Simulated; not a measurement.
# Barriers and T(E) in SiC/GaN/Hf, part 3 of 6

Is SiC/GaN/Hf a contact for electrons or for holes? The semiconductor is SiC zinc blende(111), undoped, with its far face capped by hydrogen, and the metal is Hf hcp(0001), with GaN zinc blende(111) between them (whole bilayers). After relaxation the nearest pair at the metal is Hf–Ga at 3.11 Å, at a slant. The common net has a side of 3.097 Å, which strains the semiconductor by +0.0 %, the layer between by -3.7 % and the metal by -3.2 %, against typed lattice constants near PBE's. The first steps treat the bulk crystals alone.

PBE DFT, plane waves, PAW files (the session's first sound run).

So far. Step 2 (Layer spacing of the electrode, 6 atoms, electrode SiC …): Little changed from the start: no atom moved by 0.005 Å and no cell edge by 0.1 %.

## 4. Relaxing the interfaces

System of this step: SiC/GaN/Hf. The cell holds 18 atoms: 3 C, 3 Si, 3 N, 3 Ga, 5 Hf and 1 H. Its edges and angles: a = 3.097 Å, b = 3.097 Å, c = 42.387 Å, α = 90.0°, β = 90.0°, γ = 120.0°. Vacuum lies along c.

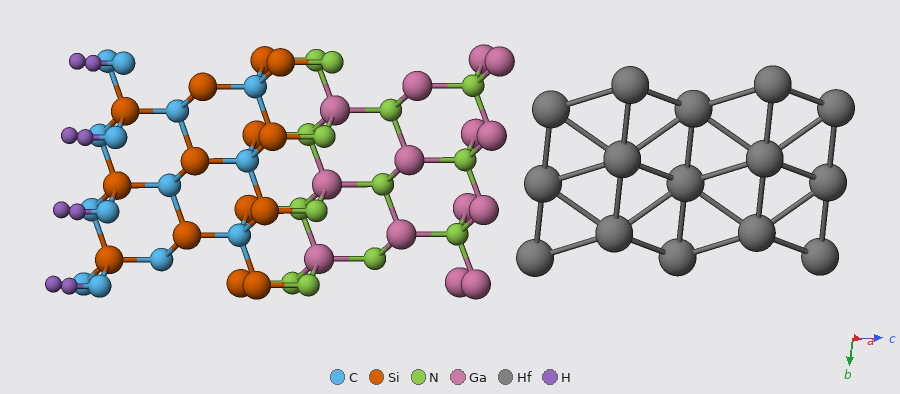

The cell of this step (carbon blue, silicon orange, nitrogen green, gallium pink, hafnium grey, hydrogen purple). Bonds to atoms that aren't drawn are left out. 1×3×1 cells are drawn. Some periodic images of atoms are drawn too.

The bonds at the contact set its dipole, and with it the barrier heights, so the interface is relaxed first in a short slab. The dipole correction removes the field between the unlike outer faces.

Contents of input.yaml:

```yaml
crystal:
  lattice:
    - [3.097, 0.0, 0.0]
    - [-1.5485, 2.6820806755, 0.0]
    - [0.0, 0.0, 42.3866654863]
  atoms:
    - { symbol: C, position: [0.0, 0.0, 0.1887386023] }
    - { symbol: Si, position: [0.33333333, 0.66666667, 0.2036540665] }
    - { symbol: C, position: [0.33333333, 0.66666667, 0.2484004591] }
    - { symbol: Si, position: [0.66666667, 0.33333333, 0.2633159233] }
    - { symbol: C, position: [0.66666667, 0.33333333, 0.3080623159] }
    - { symbol: Si, position: [0.0, 0.0, 0.3229777801] }
    - { symbol: "N", position: [0.0, 0.0, 0.3670954284] }
    - { symbol: Ga, position: [0.33333333, 0.66666667, 0.3829950124] }
    - { symbol: "N", position: [0.33333333, 0.66666667, 0.4306937644] }
    - { symbol: Ga, position: [0.66666667, 0.33333333, 0.4465933484] }
    - { symbol: "N", position: [0.66666667, 0.33333333, 0.4942921004] }
    - { symbol: Ga, position: [0.0, 0.0, 0.5101916844] }
    - { symbol: Hf, position: [0.33333333, 0.66666667, 0.56761011] }
    - { symbol: Hf, position: [0.66666667, 0.33333333, 0.628522932] }
    - { symbol: Hf, position: [0.33333333, 0.66666667, 0.6894357539] }
    - { symbol: Hf, position: [0.66666667, 0.33333333, 0.7503485758] }
    - { symbol: Hf, position: [0.33333333, 0.66666667, 0.8112613977] }
    - { symbol: H, position: [0.0, 0.0, 0.1627870445] }
kpoints:
  mp_grid: { grid: [8, 8, 1] }
scf:
  occupations: { method: fermi_dirac, width: 0.1 }
  max_iter: 150
hamiltonian:
  xc: pbe
efield:
  axis: 3
  dipole_correction: true
relax:
  f_tol: 0.04
  max_steps: 60
output:
  forces: true
```

Launch:

```bash
> dft run input.yaml --threads 4 --pin off --max-ram 16384MiB --backend cpu --events-out ev --progress --plain --runs-dir out
```

Numbers of over 12 decimals in the logs are rounded to 6 here.

The log of the run:

```text
[...]
Crystal: 18 atoms, lattice volume = 352.081 Å³
Basis set: ecut = 420 eV, 6861 PW (Γ), exchange–correlation on 48×48×576 points (8 copies of the dense FFT grid, shifted against one another)
Bands: 126, of which v1, the nominal top of the filled ones, is band 105 counted from 1 (104 counted from 0)
Symmetry: 6 space group operations
[...]
k-points: 10 of 64 (time reversal used)
[...]
SCF iter   1: F=—  HF=-93786.749263 eV  |F-HF|=—  |Δ(HF+E_count)|=         —  Δρ=1.01e-2  dr2=2.81e1  ethr=1.77e-3  p=-0.050 e·Å  D=-2.59e-2 V/Å  ΔV_dip=1.10 eV  dr2_dipole=1.11e1  V_vac-E_F(+/−)=4.49/3.39 eV  ⟨swp⟩=6.9  Hψ=5206  notcnv=0  defer=32
efield: sawtooth ramp at fractional position 0.9370 (placed from the atoms, in the widest stretch of the axis that holds none; the zero of the levels goes with the place), width 0.1000; the density the first Hamiltonian is built on has a dipole p = -0.050 e·Å; the dipole correction subtracts the counter field D = -2.59e-2 V/Å, which shifts the + side's vacuum level by +1.10 eV against the − side's; the planar-averaged density in the ramp window peaks in size at 2.0e-4 e/Å³
[...]
SCF iter   2: F=—  HF=-93812.050806 eV  |F-HF|=—  |Δ(HF+E_count)|=    2.53e1  Δρ=8.67e-2  dr2=7.16e3  ethr=1.77e-3  p=-0.349 e·Å  D=-1.80e-1 V/Å  ΔV_dip=7.61 eV  dr2_dipole=8.92e3  V_vac-E_F(+/−)=5.94/-1.67 eV  ⟨swp⟩=12.4  Hψ=4623  notcnv=0  defer=52  recentre
[...]
SCF iter  18: F=-93786.198689 eV  HF=-93786.198711 eV  |F-HF|=2.14e-5  |Δ(HF+E_count)|=   3.97e-6  Δρ=1.04e-5  dr2=1.02e-5  ethr=1.91e-8  p=-0.106 e·Å  D=-5.46e-2 V/Å  ΔV_dip=2.32 eV  dr2_dipole=1.21e-5  V_vac-E_F(+/−)=4.43/2.11 eV  ⟨swp⟩=4.0  Hψ=3557  notcnv=0
WARN: efield: at this solve's end the planar-averaged density reaches 9.00e-5 e/Å³ inside the ramp window [0.9134, 0.0606] (bound 1e-5 e/Å³), and -1.26e-5 e/Å³ on another of its planes; the window's nearer edge stands 4.33 Å from this solve's nearest atom along the axis. Its work functions, free energy, forces, stress, dipole, levels and responses can be off, and this figure does not tell by how much. A short vacuum, a low `basis.ecutwfc` or `basis.ecutrho_ratio` and negative occupations (`scf.occupations.method`) can put density there. See the manual's quickstart, § The vacuum guard
SCF 1 converged in 18 iterations: F = -93786.198689 eV  dr2 = 1.02e-5
[...]
relax step   1: F+E_penalty+E_count = -93786.19868928 eV  Δ(F+E_penalty+E_count) = +0.000e0 eV  max|allowed force component| = 2.396e0 eV/Å  Δτ_max = 0.0000 Å  (18 SCF iters, dr2 threshold 4.00e-5 eV, accepted)
[...]
SCF iter   1: F=—  HF=-93786.701346 eV  |F-HF|=—  |Δ(HF+E_count)|=         —  Δρ=9.22e-3  dr2=1.67e0  ethr=7.87e-4  p=-0.106 e·Å  D=-5.46e-2 V/Å  ΔV_dip=2.32 eV  dr2_dipole=1.37e-2  V_vac-E_F(+/−)=4.47/2.16 eV  ⟨swp⟩=1.0  Hψ=4241  notcnv=0  defer=28
efield: sawtooth ramp at fractional position 0.9370 (handed on by an earlier solve), width 0.1000; the density the first Hamiltonian is built on has a dipole p = -0.106 e·Å; the dipole correction subtracts the counter field D = -5.46e-2 V/Å, which shifts the + side's vacuum level by +2.32 eV against the − side's; the planar-averaged density in the ramp window peaks in size at 6.9e-5 e/Å³
[...]
SCF iter   2: F=—  HF=-93786.680780 eV  |F-HF|=—  |Δ(HF+E_count)|=   2.06e-2  Δρ=7.88e-3  dr2=1.33e0  ethr=7.87e-4  p=-0.141 e·Å  D=-7.26e-2 V/Å  ΔV_dip=3.08 eV  dr2_dipole=4.36e-2  V_vac-E_F(+/−)=4.35/1.27 eV  ⟨swp⟩=4.3  Hψ=3070  notcnv=0  defer=28
[...]
SCF iter   7: F=-93786.507471 eV  HF=-93786.507473 eV  |F-HF|=2.61e-6  |Δ(HF+E_count)|=   1.82e-5  Δρ=5.47e-5  dr2=1.40e-5  ethr=3.72e-8  p=-0.113 e·Å  D=-5.80e-2 V/Å  ΔV_dip=2.46 eV  dr2_dipole=9.32e-7  V_vac-E_F(+/−)=4.41/1.95 eV  ⟨swp⟩=4.1  Hψ=4209  notcnv=0
[...]
SCF 2 converged in 7 iterations: F = -93786.507471 eV  dr2 = 1.40e-5
relax step   2: F+E_penalty+E_count = -93786.50747059 eV  Δ(F+E_penalty+E_count) = -3.088e-1 eV  max|allowed force component| = 1.236e0 eV/Å  Δτ_max = 0.1949 Å  (7 SCF iters, dr2 threshold 1.00e-4 eV, accepted)
[...]
SCF iter   7: F=-93786.694344 eV  HF=-93786.694345 eV  |F-HF|=3.35e-7  |Δ(HF+E_count)|=   6.30e-6  Δρ=3.84e-5  dr2=8.93e-6  ethr=2.30e-8  p=-0.114 e·Å  D=-5.86e-2 V/Å  ΔV_dip=2.48 eV  dr2_dipole=9.75e-8  V_vac-E_F(+/−)=4.44/1.96 eV  ⟨swp⟩=4.0  Hψ=3707  notcnv=0
[...]
SCF 3 converged in 7 iterations: F = -93786.694344 eV  dr2 = 8.93e-6
relax step   3: F+E_penalty+E_count = -93786.69434432 eV  Δ(F+E_penalty+E_count) = -1.869e-1 eV  max|allowed force component| = 7.700e-1 eV/Å  Δτ_max = 0.0890 Å  (7 SCF iters, dr2 threshold 9.55e-5 eV, accepted)
[...]
relax step   4: F+E_penalty+E_count = -93786.69327672 eV  Δ(F+E_penalty+E_count) = +1.068e-3 eV  max|allowed force component| = 8.834e-1 eV/Å  Δτ_max = 0.0801 Å  (6 SCF iters, dr2 threshold 1.00e-4 eV, rejected (line search))
[...]
relax step   5: F+E_penalty+E_count = -93786.72148614 eV  Δ(F+E_penalty+E_count) = -2.714e-2 eV  max|allowed force component| = 7.423e-2 eV/Å  Δτ_max = 0.0259 Å  (9 SCF iters, accepted)
SCF iter   1: F=—  HF=-93786.721823 eV  |F-HF|=—  |Δ(HF+E_count)|=         —  Δρ=4.94e-4  dr2=2.26e-3  ethr=7.40e-6  p=-0.110 e·Å  D=-5.66e-2 V/Å  ΔV_dip=2.40 eV  dr2_dipole=7.33e-4  V_vac-E_F(+/−)=4.43/2.03 eV  ⟨swp⟩=2.1  Hψ=2547  notcnv=0  defer=42
[...]
SCF iter   7: F=-93786.721869 eV  HF=-93786.721869 eV  |F-HF|=6.07e-9  |Δ(HF+E_count)|=   4.38e-8  Δρ=2.60e-6  dr2=3.74e-8  ethr=4.78e-11  p=-0.110 e·Å  D=-5.67e-2 V/Å  ΔV_dip=2.41 eV  dr2_dipole=6.72e-10  V_vac-E_F(+/−)=4.43/2.03 eV  ⟨swp⟩=5.0  Hψ=4500  notcnv=0
[...]
SCF 6 converged in 7 iterations: F = -93786.721869 eV  dr2 = 3.74e-8
relax step   6: F+E_penalty+E_count = -93786.72186905 eV  Δ(F+E_penalty+E_count) = -3.829e-4 eV  max|allowed force component| = 2.058e-2 eV/Å  Δτ_max = 0.0068 Å  (7 SCF iters, accepted)
NSCF: frozen V_eff on 10 k-points
the band table was solved once a step of the walk had ended and its energy, with any forces and stress, was formed, with the checks that follow a solve (5976 applications of the Hamiltonian). They found nothing against the state; the energy, forces and stress were not computed again (output.eigenvalues in the input reference)
SCF converged after 7 iterations
Free energy (F): -93786.721869 eV
[...]
Internal energy: -93786.553347 eV  (E = F + TS)
E sigma→0 (E₀):  -93786.637608 eV
Entropy (-TS):   -0.168522 eV (-9.362 meV/atom)
Fermi energy:    9.695186 eV
Dipole field:    D = -0.056716 V/Å  (p = -0.110353 e·Å, saw-weighted, corrected)
Work function:   Φ+ = 4.4296 eV (in doubt: plateau slope 1.5e-2 eV/Å)   Φ− = 2.0280 eV
Levels:          The Fermi level and band energies are counted from a zero that moves with the ramp; work functions are not
Vacuum region:   at the solve's end the planar-averaged density reaches 9.41e-5 e/Å³ inside the ramp window [0.9134, 0.0606] (bound 1e-5 e/Å³), and -1.15e-5 e/Å³ on another of its planes
[...]
--- Forces (eV/Å), atoms counted from 1 ---
  atom   1  C     -0.00000000     0.00000000     0.00020547
  atom   2  Si     0.00000000    -0.00000000     0.00283615
  atom   3  C     -0.00000000     0.00000000     0.00066734
  atom   4  Si     0.00000000    -0.00000000    -0.00232135
  atom   5  C     -0.00000000     0.00000000     0.00184353
  atom   6  Si     0.00000000    -0.00000000     0.00220205
  atom   7  N     -0.00000000     0.00000000    -0.01422803
  atom   8  Ga     0.00000000    -0.00000000     0.00566803
  atom   9  N     -0.00000000     0.00000000    -0.00454745
  atom  10  Ga     0.00000000    -0.00000000    -0.00495423
  atom  11  N      0.00000000    -0.00000000     0.02059172
  atom  12  Ga     0.00000000    -0.00000000    -0.01098098
  atom  13  Hf    -0.00000000     0.00000000     0.00380125
  atom  14  Hf     0.00000000    -0.00000000    -0.00024919
  atom  15  Hf    -0.00000000     0.00000000     0.00126337
  atom  16  Hf     0.00000000    -0.00000000    -0.00135963
  atom  17  Hf    -0.00000000     0.00000000     0.00035408
  atom  18  H      0.00000000    -0.00000000    -0.00066623
  max |Σ_I F_I| component: 1.26e-4 eV/Å
--- Band table (eV; the first three rows and the last of 10) ---
  k-point 0: bands = [... 101 lower, 9.7598, 9.9132, 10.4420, 10.6925, 10.7966, 10.9361, 10.9361, 11.0172, ... 17 higher]
  k-point 1: bands = [... 101 lower, 9.5033, 9.6694, 10.1722, 10.3157, 10.4191, 10.6604, 10.9410, 11.0419, ... 17 higher]
  k-point 2: bands = [... 101 lower, 8.8666, 9.1746, 9.4235, 9.6054, 10.1266, 10.2309, 10.5381, 10.8048, ... 17 higher]
  k-point 9: bands = [... 101 lower, 8.5503, 8.7161, 8.9706, 9.4189, 9.7319, 9.8394, 10.0283, 10.0674, ... 17 higher]
--- Relaxed structure (6 steps of the walk, 5 accepted, 0 SCFs on fresh bases) ---
  F+E_penalty+E_count = -93786.72186905 eV   max|allowed force component| = 2.058e-2 eV/Å
  atoms:
    - { symbol: C, position: [1.548742234662254e-17, -1.8617938113791642e-17, 0.189460] }
    - { symbol: Si, position: [0.333333, 0.666667, 0.203484] }
    - { symbol: C, position: [0.333333, 0.666667, 0.248255] }
    - { symbol: Si, position: [0.666667, 0.333333, 0.262957] }
    - { symbol: C, position: [0.666667, 0.333333, 0.307979] }
    - { symbol: Si, position: [1.3187762517823636e-17, -1.8617938113791642e-17, 0.322185] }
    - { symbol: N, position: [1.0042410526179702e-17, -1.8617938113791645e-17, 0.364233] }
    - { symbol: Ga, position: [0.333333, 0.666667, 0.382795] }
    - { symbol: N, position: [0.333333, 0.666667, 0.427548] }
    - { symbol: Ga, position: [0.666667, 0.333333, 0.445962] }
    - { symbol: N, position: [0.666667, 0.333333, 0.490875] }
    - { symbol: Ga, position: [1.5110858155287963e-17, -1.8617938113791642e-17, 0.510665] }
    - { symbol: Hf, position: [0.333333, 0.666667, 0.570633] }
    - { symbol: Hf, position: [0.666667, 0.333333, 0.629484] }
    - { symbol: Hf, position: [0.333333, 0.666667, 0.691377] }
    - { symbol: Hf, position: [0.666667, 0.333333, 0.754060] }
    - { symbol: Hf, position: [0.333333, 0.666667, 0.811657] }
    - { symbol: H, position: [1.5272319972633387e-17, -1.8617938113791642e-17, 0.163367] }
```

Elapsed: 88 s, on 4 threads of Arm Neoverse V2, shared host; peak memory 1.4 GiB.

This run has no spin polarisation although its electron count is odd.

The steps of the relaxation:

| step | energy less that of the first step (eV) | largest force component (eV/Å) |
| --- | --- | --- |
| 1 | 0.0000 | 2.3958 |
| 2 | -0.3088 | 1.2361 |
| 3 | -0.4957 | 0.7700 |
| 4 | -0.4946 | 0.8834 |
| 5 | -0.5228 | 0.0742 |
| 6 | -0.5232 | 0.0206 |

Relaxation step 4 was tried and not accepted.

The run keeps the 6 symmetry operations that it works with, so distortions that break them were not tested.

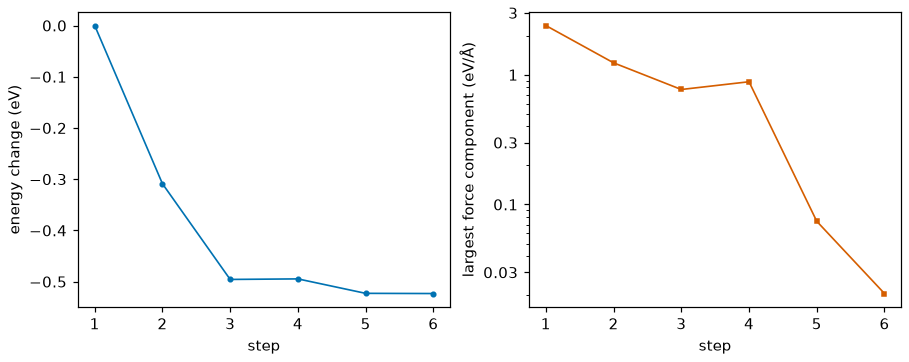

Energy and largest force along the relaxation.

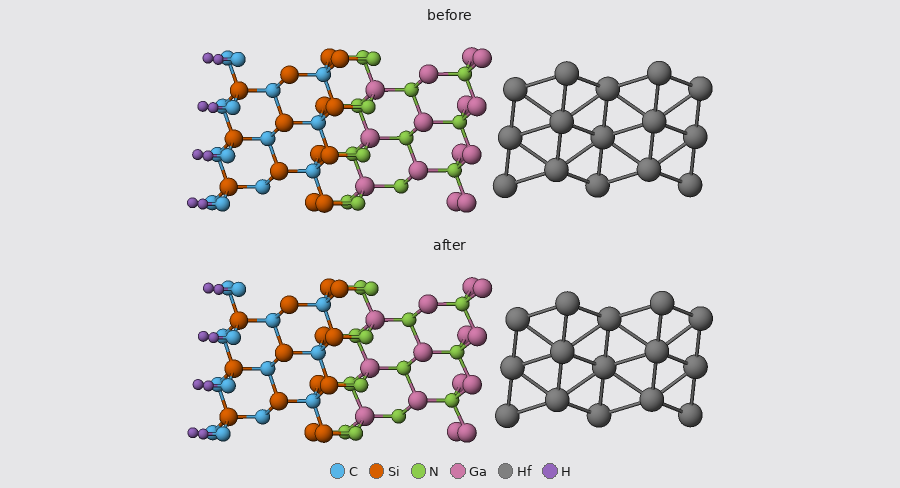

Before and after, at one scale. Bonds to atoms that aren't drawn are left out.

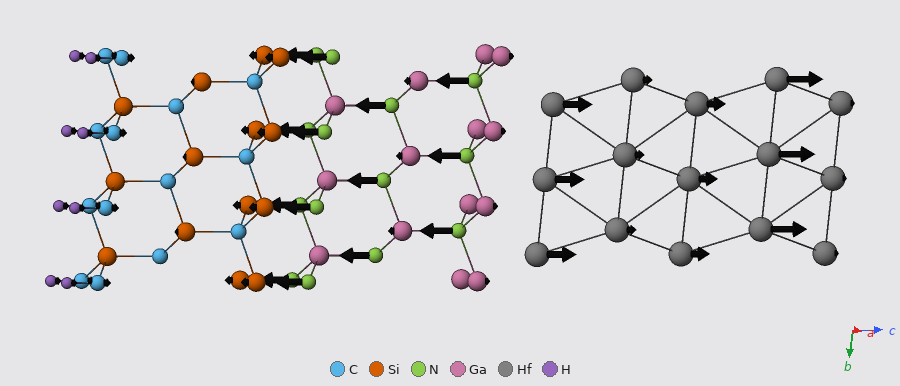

Displacements in the relaxation, exaggerated; the longest in the cell stands for 0.16 Å. Bonds to atoms that aren't drawn are left out. 1×3×1 cells are drawn. Some periodic images of atoms are drawn too.

The atoms that moved most (Å):

| atom | dx | dy | dz | length |
| --- | --- | --- | --- | --- |
| Hf16 | 0.000 | 0.000 | 0.157 | 0.157 |
| N11 | 0.000 | 0.000 | -0.145 | 0.145 |
| N9 | 0.000 | 0.000 | -0.133 | 0.133 |
| Hf13 | 0.000 | 0.000 | 0.128 | 0.128 |
| N7 | 0.000 | 0.000 | -0.121 | 0.121 |
| Hf15 | 0.000 | 0.000 | 0.082 | 0.082 |
| Hf14 | 0.000 | 0.000 | 0.041 | 0.041 |
| Si6 | 0.000 | 0.000 | -0.034 | 0.034 |

Numbers from this step:

* free energy: -93786.7219 eV
* Fermi energy: 9.695 eV

The largest force component on a free atom ends at 0.021 eV/Å. At one or more of this run's solves the program warned of density in the dipole ramp over its bound, where dipole, forces and levels can be off.

[end of part 3 of 6]

[Logs are printed without paths, hosts, clocks, repeated set-up lines and the standing remarks that a program may print on its own settings, such as how far it seeks lower states.]

[Hosts, paths, dates, database ids (printed as entryN), source tags and the programs' standing remarks are cut or masked in the printed files.]
